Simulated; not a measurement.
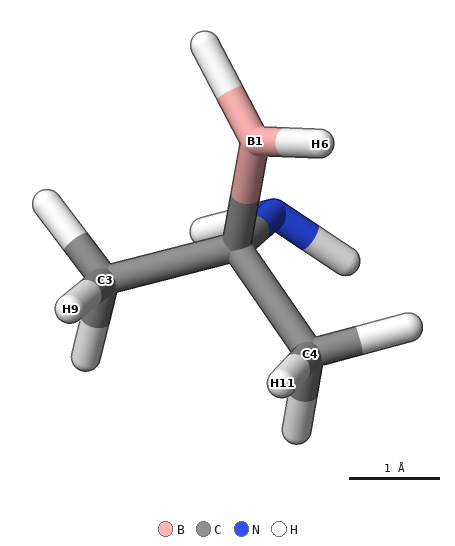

The structure as given in the input (stick view, seen at a tilt; atoms are numbered from 1 in the order of the input).

# C3H10BN: geometry relaxation (part 1 of 2)

The run: geometry relaxation of C3H10BN, SMILES BC(C)(C)N. Method and program: RKS B3LYP-D4/def2-SVP.

It belongs to a series of runs on one base structure; here: end point B relaxed. Figures and captions count atoms from 1; the log counts them from 0 in places.

**Input**
```yaml
crystal:
  periodic: [false, false, false]
  atoms:
    - { symbol: B, position_ang: [0.7094, 1.2075, -0.71] }
    - { symbol: C, position_ang: [-0.1226, 0.0143, -0.0388] }
    - { symbol: C, position_ang: [0.0775, 0.0548, 1.4683] }
    - { symbol: C, position_ang: [0.4902, -1.2996, -0.6058] }
    - { symbol: "N", position_ang: [-1.5567, 0.1033, -0.3293] }
    - { symbol: H, position_ang: [1.504, 1.0826, -1.5307] }
    - { symbol: H, position_ang: [0.4148, 2.3641, -0.4164] }
    - { symbol: H, position_ang: [-0.2266, 1.0231, 1.9088] }
    - { symbol: H, position_ang: [1.1957, -0.0247, 1.766] }
    - { symbol: H, position_ang: [-0.4301, -0.7823, 1.996] }
    - { symbol: H, position_ang: [1.4907, -1.4258, -0.3648] }
    - { symbol: H, position_ang: [-0.1057, -2.1595, -0.1295] }
    - { symbol: H, position_ang: [0.2202, -1.3312, -1.719] }
    - { symbol: H, position_ang: [-1.88219, -0.6654, -0.9112] }
    - { symbol: H, position_ang: [-2.09568, 0.04498, 0.56897] }
basis:
  gaussian: { orbitals: def2-SVP }
hamiltonian:
  xc: b3lyp
  dispersion: d4
relax:
  f_tol: 0.015
  max_steps: 40
```

Hardware: 2 threads of AMD EPYC (Zen 5), 16 GiB of memory available, shared host.

Launch command:
```bash
dft run input.yaml --threads 2 --pin off --max-ram 3072MiB --backend cpu --events-out ev --progress --plain --runs-dir out
```

**Log**
```
The last accepted step is kept in [file] (removed where the run ends without a failure and the disk answers)
Engine: dft, x86_64-unknown-linux-gnu
Functional definition: B3LYP
  parameter a0 = 0.2
  parameter ax = 0.72
  parameter ac = 0.81
  exchange = (1 - a0 - ax)*slater_x + ax*b88_x + a0*exact_x
  correlation = (1 - ac)*vwn_rpa_c + ac*lyp_c
1379 factors; integrals over basis functions are off by at most 4.2e-4 eV
mean field evaluation 1: about -5425.1910 eV, gradient 6.4e1 eV
mean field evaluation 2: about -5415.5260 eV, gradient 8.8e1 eV
mean field evaluation 4: about -5435.2110 eV, gradient 4.6e0 eV
mean field evaluation 8: about -5435.2897 eV, gradient 5.8e-2 eV
mean field evaluation 16: about -5435.2897 eV, gradient 1.5e-5 eV
mean field -5435.28972637 eV, -199.7432132725 hartree, gradient 1.5e-5 eV, S^2 0.000000; 0 other end points of the search recorded, 0 dependent functions left out
the calculation of the forces begins
reference -5435.28998255 eV, -199.7432226867 hartree; 20, 20 occupied and 100, 100 virtual orbitals, 1379 factors
relax step   1: F+E_penalty+E_count = -5435.74938087 eV  Δ(F+E_penalty+E_count) = +0.000e0 eV  max|allowed force component| = 4.855e0 eV/Å  Δτ_max = 0.0000 Å  (26 SCF iters, accepted)
these checks for a lower state are left out or cut short: starts, cluster_reference, orbital_swaps, neighbouring_geometries, increment
1379 factors; integrals over basis functions are off by at most 3.6e-4 eV
mean field -5435.69837246 eV, -199.7582307391 hartree, gradient 1.4e-5 eV, S^2 0.000000; 0 other end points of the search recorded, 0 dependent functions left out
[... from here on the field's lines of each further geometry are left out, up to the last ...]
relax step   2: F+E_penalty+E_count = -5436.15634665 eV  Δ(F+E_penalty+E_count) = -4.070e-1 eV  max|allowed force component| = 1.204e0 eV/Å  Δτ_max = 0.1317 Å  (28 SCF iters, accepted)
relax step   3: F+E_penalty+E_count = -5436.27152586 eV  Δ(F+E_penalty+E_count) = -1.152e-1 eV  max|allowed force component| = 5.293e-1 eV/Å  Δτ_max = 0.1377 Å  (28 SCF iters, accepted)
relax step   4: F+E_penalty+E_count = -5436.32893091 eV  Δ(F+E_penalty+E_count) = -5.741e-2 eV  max|allowed force component| = 4.312e-1 eV/Å  Δτ_max = 0.1119 Å  (28 SCF iters, accepted)
relax step   5: F+E_penalty+E_count = -5436.45794848 eV  Δ(F+E_penalty+E_count) = -1.290e-1 eV  max|allowed force component| = 4.473e-1 eV/Å  Δτ_max = 0.1955 Å  (28 SCF iters, accepted)
relax step   6: F+E_penalty+E_count = -5436.61449579 eV  Δ(F+E_penalty+E_count) = -1.565e-1 eV  max|allowed force component| = 5.381e-1 eV/Å  Δτ_max = 0.1954 Å  (29 SCF iters, accepted)
relax step   7: F+E_penalty+E_count = -5436.80390175 eV  Δ(F+E_penalty+E_count) = -1.894e-1 eV  max|allowed force component| = 8.026e-1 eV/Å  Δτ_max = 0.1953 Å  (28 SCF iters, accepted)
relax step   8: F+E_penalty+E_count = -5437.07969947 eV  Δ(F+E_penalty+E_count) = -2.758e-1 eV  max|allowed force component| = 4.425e-1 eV/Å  Δτ_max = 0.1957 Å  (28 SCF iters, accepted)
relax step   9: F+E_penalty+E_count = -5436.98496507 eV  Δ(F+E_penalty+E_count) = +9.473e-2 eV  max|allowed force component| = 2.168e0 eV/Å  Δτ_max = 0.1951 Å  (27 SCF iters, rejected (line search))
relax step  10: F+E_penalty+E_count = -5437.13145518 eV  Δ(F+E_penalty+E_count) = -5.176e-2 eV  max|allowed force component| = 3.055e-1 eV/Å  Δτ_max = 0.0974 Å  (28 SCF iters, accepted)
relax step  11: F+E_penalty+E_count = -5437.10517065 eV  Δ(F+E_penalty+E_count) = +2.628e-2 eV  max|allowed force component| = 8.549e-1 eV/Å  Δτ_max = 0.0994 Å  (27 SCF iters, rejected (line search))
relax step  12: F+E_penalty+E_count = -5437.14265846 eV  Δ(F+E_penalty+E_count) = -1.120e-2 eV  max|allowed force component| = 8.474e-2 eV/Å  Δτ_max = 0.0484 Å  (28 SCF iters, accepted)
relax step  13: F+E_penalty+E_count = -5437.14381040 eV  Δ(F+E_penalty+E_count) = -1.152e-3 eV  max|allowed force component| = 1.554e-2 eV/Å  Δτ_max = 0.0123 Å  (22 SCF iters, accepted)
the calculation of the forces begins
reference -5436.68689375 eV, -199.7945582264 hartree; 20, 20 occupied and 100, 100 virtual orbitals, 1379 factors
relax step  14: F+E_penalty+E_count = -5437.14400368 eV  Δ(F+E_penalty+E_count) = -1.933e-4 eV  max|allowed force component| = 4.798e-3 eV/Å  Δτ_max = 0.0103 Å  (22 SCF iters, accepted)
```

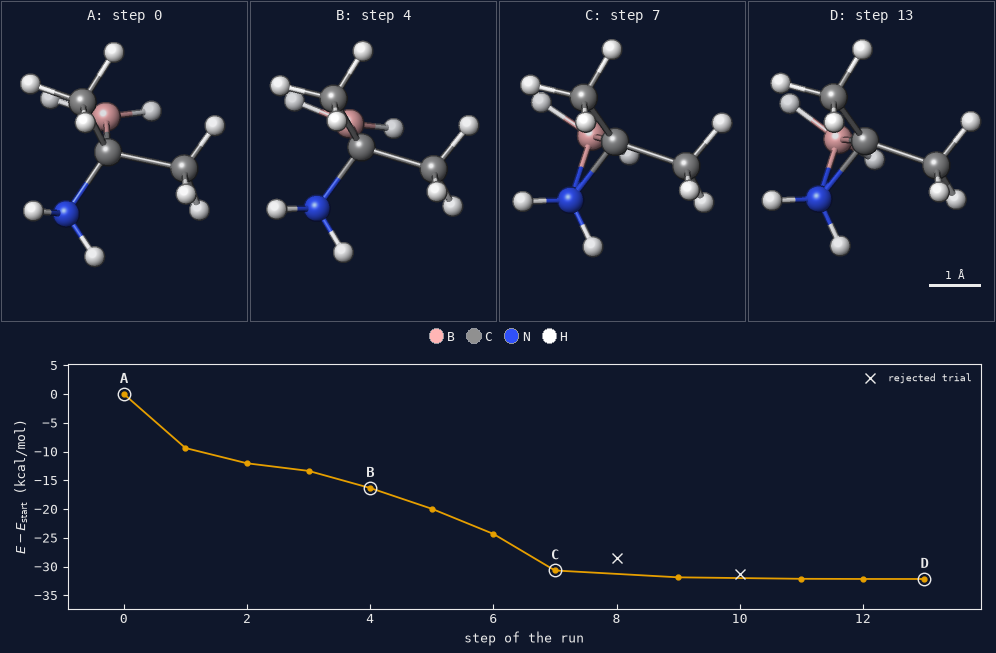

Frames of the relaxation (ball-and-stick view, seen at a tilt) above the curves, on which the letters mark them (the first geometry is step 0 here and step 1 in the log).

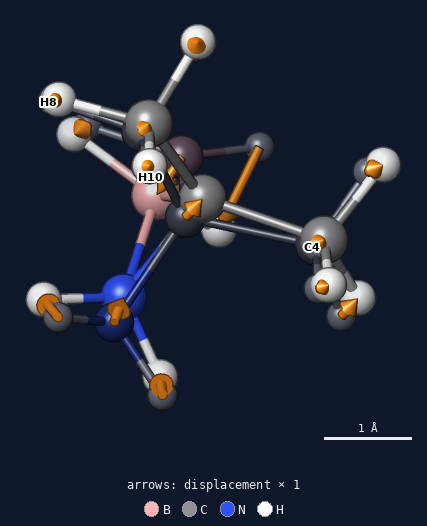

Start (faint) and end (solid) with the displacements as orange arrows, at true length (ball-and-stick view, seen at a tilt). The two geometries are laid on each other by the best rigid fit. H6 moves most after the best rigid fit: 1.07 Å. Largest moves by element: H 1.07 Å, B 0.54 Å, N 0.47 Å, C 0.32 Å. Among the contacts that change: B1–N5 2.549 → 1.631 Å, C4–H11 1.037 → 1.102 Å, B1–H6 1.149 → 1.211 Å, C3–H9 1.160 → 1.102 Å. New bonds form: B1–N5 (2.55 → 1.63 Å). Among the angles that change: B1–C2–N5 112.3° → 63.5°, B1–C2–C4 105.8° → 121.3°, B1–C2–C3 109.1° → 121.4°. After 13 geometry steps the energy has fallen by 32.2 kcal/mol. The largest force component goes from 4.9 to 0.0048 eV/Å. The line search rejected the trial steps at points 8, 10 (counted from 0) and went back. (Atoms are counted from 1 in the order of the input.)

```
1379 factors; integrals over basis functions are off by at most 3.4e-4 eV
mean field -5436.68663763 eV, -199.7945488143 hartree, gradient 1.2e-5 eV, S^2 0.000000; 1 other end points of the search recorded, 0 dependent functions left out
the calculation of the forces begins
reference -5436.68689375 eV, -199.7945582264 hartree; 20, 20 occupied and 100, 100 virtual orbitals, 1379 factors
Total energy: -5437.14425980 eV, -199.8113661188 hartree
Atom 0 at     0.182055     1.196096    -0.776474 Å, force     0.002468     0.004137     0.000153 eV/Å
Atom 1 at     0.135627    -0.121832     0.095253 Å, force    -0.004798    -0.000688     0.002197 eV/Å
Atom 2 at     0.157015    -0.067401     1.608742 Å, force    -0.000489     0.000695    -0.000604 eV/Å
Atom 3 at     0.554460    -1.459332    -0.478924 Å, force     0.001596     0.001130    -0.000035 eV/Å
Atom 4 at    -1.184690     0.358013    -0.476314 Å, force     0.004573    -0.003259    -0.001144 eV/Å
Atom 5 at     0.526759     1.120217    -1.935050 Å, force    -0.004416    -0.000675    -0.000890 eV/Å
Atom 6 at     0.196307     2.270335    -0.217239 Å, force     0.001966    -0.002003     0.002567 eV/Å
Atom 7 at    -0.210645     0.899448     1.986768 Å, force     0.000501    -0.000322    -0.000326 eV/Å
Atom 8 at     1.194254    -0.174736     1.963789 Å, force     0.000214     0.000313    -0.000438 eV/Å
Atom 9 at    -0.438370    -0.878195     2.070575 Å, force     0.000054     0.000465     0.000193 eV/Å
Atom 10 at     1.613730    -1.643810    -0.239481 Å, force     0.000801    -0.000694    -0.001117 eV/Å
Atom 11 at    -0.031921    -2.301588    -0.064336 Å, force    -0.000904     0.000675     0.000637 eV/Å
Atom 12 at     0.468310    -1.476027    -1.576708 Å, force     0.000448    -0.000687     0.000501 eV/Å
Atom 13 at    -1.608995    -0.221129    -1.197030 Å, force    -0.000085    -0.000219    -0.000793 eV/Å
Atom 14 at    -1.870967     0.706120     0.188997 Å, force    -0.001929     0.001131    -0.000902 eV/Å
Dipole moment:    -0.539615    -0.447430     0.196517 e Å
```

**Trajectory as extended XYZ (Å, eV, eV/Å), 14 frames, from step=1 to step=14**
```
15
Properties=species:S:1:pos:R:3:forces:R:3 step=1 energy=-5435.74938
B     0.7094    1.2075   -0.7100   -2.2119   1.2350   1.0728
C    -0.1226    0.0143   -0.0388    1.4384  -0.7933  -0.1625
C     0.0775    0.0548    1.4683    1.9778   0.1955   1.0938
C     0.4902   -1.2996   -0.6058   -4.8546  -0.6257  -0.5768
N    -1.5567    0.1033   -0.3293   -0.7434   0.3796   0.7993
H     1.5040    1.0826   -1.5307    1.1754  -0.4311  -1.0079
H     0.4148    2.3641   -0.4164    0.1722  -0.3807   0.0731
H    -0.2266    1.0231    1.9088   -0.2887  -0.1811  -0.0733
H     1.1957   -0.0247    1.7660   -1.3666  -0.0007  -0.5054
H    -0.4301   -0.7823    1.9960   -0.0403   0.1991  -0.2210
H     1.4907   -1.4258   -0.3648    2.4690  -0.1860   0.1284
H    -0.1057   -2.1595   -0.1295    0.7921   0.6441  -0.5405
H     0.2202   -1.3312   -1.7190    0.9016  -0.1417   1.1140
H    -1.8822   -0.6654   -0.9112    0.0842  -0.0259  -0.0777
H    -2.0957    0.0450    0.5690    0.4950   0.1128  -1.1165
15
Properties=species:S:1:pos:R:3:forces:R:3 step=2 energy=-5436.15635
B     0.5894    1.2583   -0.7290    0.1821  -0.1196   1.0034
C    -0.0953   -0.0174   -0.0347    0.6561  -0.1074  -0.4083
C     0.1372    0.0732    1.4736    0.5033   0.0092   0.4374
C     0.4288   -1.3735   -0.5869   -1.2038   0.0953  -0.0042
N    -1.5250    0.1432   -0.3549   -0.5640   0.1057   0.2633
H     1.5199    1.1240   -1.4737   -0.0539   0.0041  -0.5432
H     0.3576    2.3865   -0.3147   -0.2311  -0.3917  -0.2261
H    -0.2515    1.0203    1.8959    0.0009  -0.1671  -0.0992
H     1.2255    0.0238    1.7417   -0.5444   0.0285  -0.2317
H    -0.3558   -0.7715    1.9923   -0.0348   0.0376   0.0007
H     1.4897   -1.4864   -0.3987    0.6106  -0.0735  -0.0729
H    -0.1023   -2.2428   -0.1175    0.2229   0.4503  -0.0920
H     0.2216   -1.4354   -1.6807    0.3085   0.0116   0.3314
H    -1.8619   -0.6041   -0.9599    0.0510   0.0302  -0.0273
H    -2.0950    0.1080    0.4997    0.0967   0.0869  -0.3314
15
Properties=species:S:1:pos:R:3:forces:R:3 step=3 energy=-5436.27153
B     0.6105    1.2463   -0.6887   -0.0417  -0.1633  -0.4755
C    -0.0761   -0.0279   -0.0173    0.5293   0.0033   0.0276
C     0.1451    0.0474    1.4969   -0.2351  -0.1069   0.1114
C     0.4296   -1.3794   -0.5679   -0.0175   0.2520   0.1515
N    -1.5035    0.1865   -0.3639   -0.0110  -0.0477  -0.0590
H     1.4448    1.1314   -1.5889   -0.3882   0.0682   0.2520
H     0.2938    2.3597   -0.3268    0.0866  -0.1780   0.0870
H    -0.2609    0.9835    1.9179    0.0288  -0.0487  -0.0346
H     1.2153    0.0017    1.7518    0.0423   0.0065  -0.0107
H    -0.3525   -0.8011    2.0022   -0.0140  -0.0027   0.0486
H     1.5149   -1.4932   -0.3950   -0.0989   0.0035  -0.0269
H    -0.0871   -2.2325   -0.0927   -0.0066   0.0346   0.0504
H     0.2602   -1.4502   -1.6538    0.0362   0.0245  -0.0627
H    -1.8504   -0.5435   -0.9846    0.0642   0.0500  -0.0355
H    -2.1008    0.1773    0.4633    0.0255   0.1047  -0.0236
```

The B3LYP-D4/def2-SVP relaxation behind this (15 atoms in its input) took 19 s (wall time) on 2 threads of AMD EPYC 9R45 (Zen 5). The machine was shared, so the time is rough. The program was a development build.
